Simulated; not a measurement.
# WTeS: electron bands

A single layer of WTeS with a hexagonal cell, 3.4 Å from its lowest to its highest nuclei, with a = 3.329 Å in the plane. The bands below were calculated with the PBE functional (a plane-wave cutoff of 420 eV and 6 × 6 × 1 k-points). Dots are the computed points. Zero is the top of the valence band.

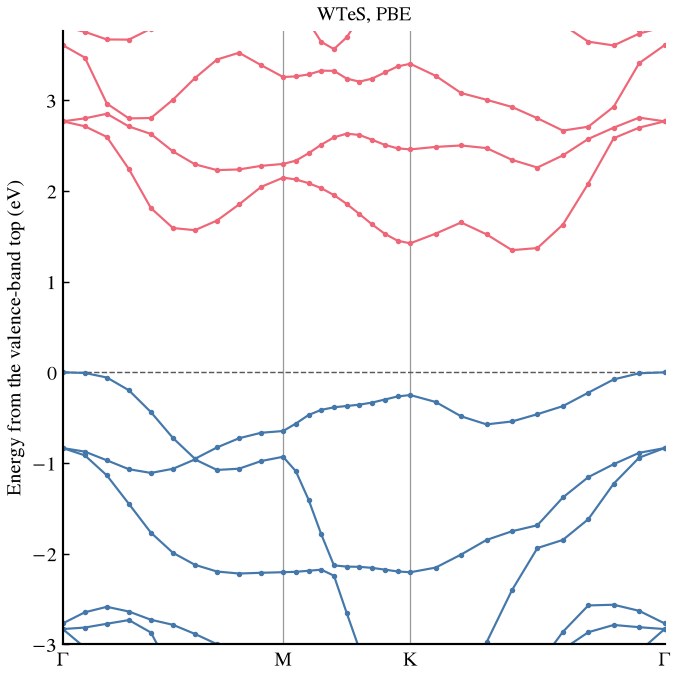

**Where on the path does the valence band peak?** At Γ.

**Where does the lowest empty state lie?** Between K and Γ (about 40 % of the way from K).

**Is the gap on this path direct, and how large is it?** Indirect, 1.35 eV; the smallest vertical gap is 1.67 eV.

Gaps from PBE tend to fall short of measured ones, often by a third or more. Spin–orbit coupling is left out.

Run time: 4.7 s on 4 threads of Arm Neoverse V1, shared host (SCF and bands, PBE, TeWS, 3 atoms, k-mesh 6×6×1, cutoff 420 eV).
